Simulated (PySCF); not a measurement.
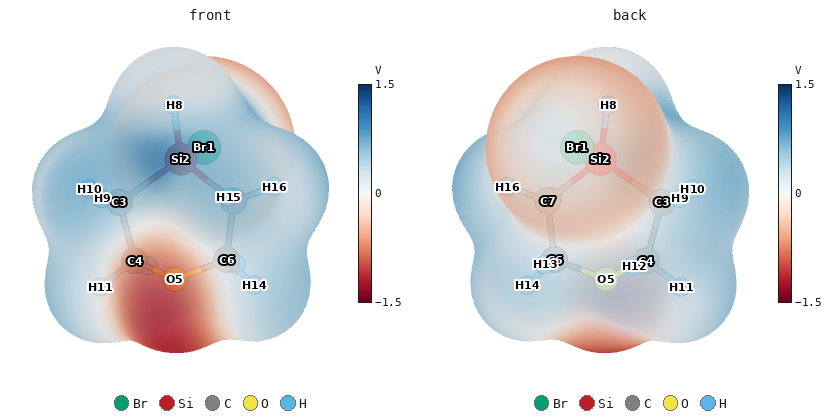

*C4H9BrOSi. The electrostatic potential painted on the density surface at 0.001 e/bohr³, seen from the front and from behind; red is negative and blue positive.*

Geometry: PBE0-D3(BJ)/def2-SVP.

Level of theory: PySCF 2.14.0, CAM-B3LYP/def2-SVPD, SCF density, gas phase.

```xyz
16

Br    0.8832   -0.4137    3.1446
Si    0.3572   -1.0867    1.0677
C    -1.3761   -0.4919    0.6633
C    -1.3397    1.0025    0.3262
O    -0.4244    1.3196   -0.6904
C     0.9271    1.2669   -0.3144
C     1.4485   -0.1637   -0.1475
H     0.5170   -2.5679    1.0353
H    -1.7322   -1.0583   -0.2151
H    -2.0787   -0.6875    1.4888
H    -2.3247    1.3367   -0.0344
H    -1.1121    1.5855    1.2425
H     1.0872    1.8354    0.6249
H     1.4856    1.7870   -1.1080
H     1.3951   -0.6882   -1.1178
H     2.5029   -0.1639    0.1709
```

Describe the electrostatic potential map.

Answer. The most negative region (about −1.2 V, or −28 kcal/mol for a unit charge) lies over O5, the most positive (about +1.0 V, or +23 kcal/mol for a unit charge) over Si2. O5 is a likely acceptor of a hydrogen bond.

How polar is the molecule by this calculation?

Answer. Its dipole moment is 1.10 D.

Run time: the TDDFT CAM-B3LYP/def2-SVPD run behind this (16 atoms in its input) took 2.1 min of wall time on one thread of Arm Neoverse N1, with a peak memory of 1.2 GiB. The host was shared with other jobs, which can slow a run.
